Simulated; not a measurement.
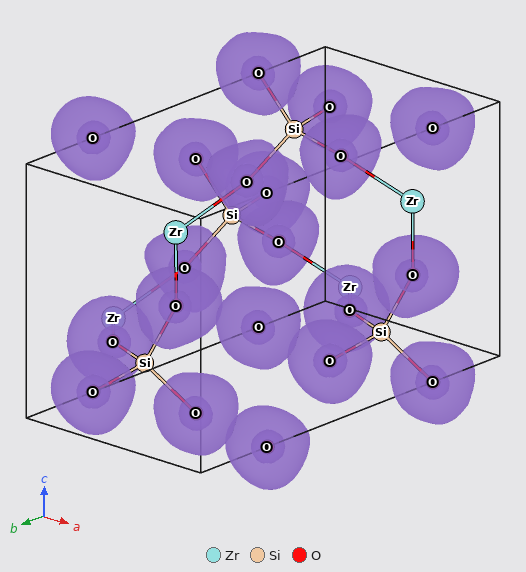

ZrSi$_{2}$O$_{6}$. Isosurface of the ELF at 0.7 (purple), seen at an oblique angle. Core shells and regions of very low density are left out. Sticks mark near contacts.

Space group C222; a structure generated by program, which may or may not match a known phase; computed pressure about −5 GPa in this cell.

These are results of DFT LDA, scalar-relativistic, plane waves, PAW, not measurements.

Core electrons are frozen (PAW), and the valence fields are smoothed inside the atomic spheres.

### Describe the localisation domains.

The ELF exceeds this value in twelve regions on O in which the atom's valence shell and bonds are merged, counted in one cell of 18 atoms. Any copies at cell faces, edges or corners count once.

Values along some short contacts:
Si–O (1.63 Å): the ELF peaks at about 0.85 between the atoms (a polar covalent bond). Zr–O (1.96 Å): the ELF peaks at about 0.80 in the valence shell of O, 0.6 Å from its nucleus, and drops to about 0.25 between the two atoms (no localised pair shows between them).

### How much charge does the calculation move between the atoms?

Electrons move from Zr and Si towards O. Bader charges: Zr +2.56, Si +3.25 and O −1.64 to −1.44 e.

The LDA single point behind this (9 atoms in its input) took 54 s (wall time) on 4 threads of Arm Neoverse V2, with a peak memory of 0.96 GiB. Command: `dft run input.yaml --threads 4 --pin off --max-ram 8192MiB --backend cpu --events-out ev --progress --plain --runs-dir out`. The host was shared, so the time is rough. The program was a development build.
